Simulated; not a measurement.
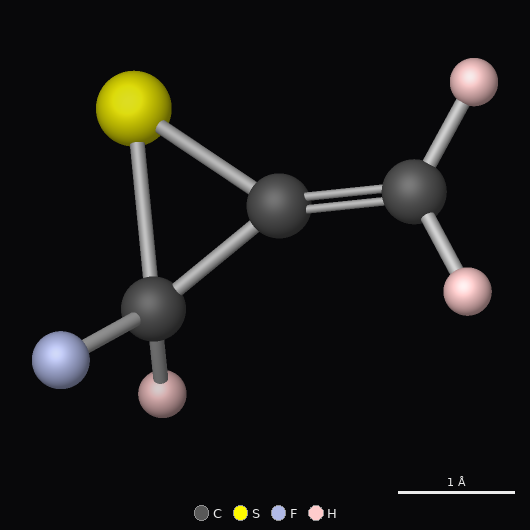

The picture shows the input geometry.

The calculation was set up as follows.

```yaml
crystal:
  periodic: [false, false, false]
  atoms:
    - {symbol: C, position_ang: [-0.031537, 1.391610, 0.301756]}
    - {symbol: C, position_ang: [0.314666, 0.155926, -0.000284]}
    - {symbol: S, position_ang: [1.612972, -0.867853, -0.524639]}
    - {symbol: C, position_ang: [-0.139447, -1.202986, -0.166089]}
    - {symbol: F, position_ang: [-0.953178, -1.501221, -1.202380]}
    - {symbol: H, position_ang: [-1.053931, 1.611089, 0.585081]}
    - {symbol: H, position_ang: [0.679853, 2.206313, 0.267319]}
    - {symbol: H, position_ang: [-0.337296, -1.849978, 0.683437]}
basis:
  gaussian: {orbitals: def2-SVP}
hamiltonian: {xc: {name: BLYP}, dispersion: d4}
md: {timestep: 1 fs, n_steps: 50, ensemble: nvt_nose_hoover, temperature: 1500, initial_velocities: maxwell_boltzmann, seed: 752}
```

It was started with:

```sh
dft run in.yaml --threads 2 --pin off --events-out ev --progress --plain --max-ram 4352MiB
```

Result (its end):

```
mean field -16699.94530754 eV, -613.7116704226 hartree, gradient 2.6e-5 eV, S^2 0.000000; 1 other end points of the search recorded, 0 dependent functions left out
the calculation of the forces begins
reference -16699.94556058 eV, -613.7116797215 hartree; 23, 23 occupied and 66, 66 virtual orbitals, 1001 factors
md step    50: t =    50.00 fs  T =   635.6 K  F+E_penalty+E_count = -16700.32510156 eV  E_kin = 0.492981 eV  conserved = -16699.90222431 eV  (33 SCF iters, 5 dispersion substeps)
Total energy: -16700.32535459 eV, -613.7256368941 hartree
Atom 0 at     0.051505     1.428272     0.380033 Å, force    -4.337336    -1.151488    -0.040716 eV/Å
Atom 1 at     0.278157     0.196014    -0.126879 Å, force    -0.235533     0.745956     1.705580 eV/Å
Atom 2 at     1.621177    -0.840540    -0.494865 Å, force     1.973316    -0.466054    -1.021546 eV/Å
Atom 3 at    -0.091202    -1.200872    -0.227148 Å, force    -3.282356    -2.252373     1.085738 eV/Å
Atom 4 at    -1.024965    -1.591887    -1.187660 Å, force     0.387969     0.464599    -1.441965 eV/Å
Atom 5 at    -1.094169     1.738821     0.669953 Å, force     2.700831    -0.673538    -0.604080 eV/Å
Atom 6 at     0.806129     2.152413     0.419628 Å, force     1.373303     1.484221     0.087635 eV/Å
Atom 7 at    -0.460630    -2.023388     0.525129 Å, force     1.419807     1.848677     0.229353 eV/Å
Dipole moment:     0.088507     0.100538     0.248682 e Å
```

The calculation finished and met its thresholds.

The calculation behind this (8 atoms in its input) took 66 s of wall time on 2 threads of Arm Neoverse V1. The host was shared, so the time is rough. The program was a development build.
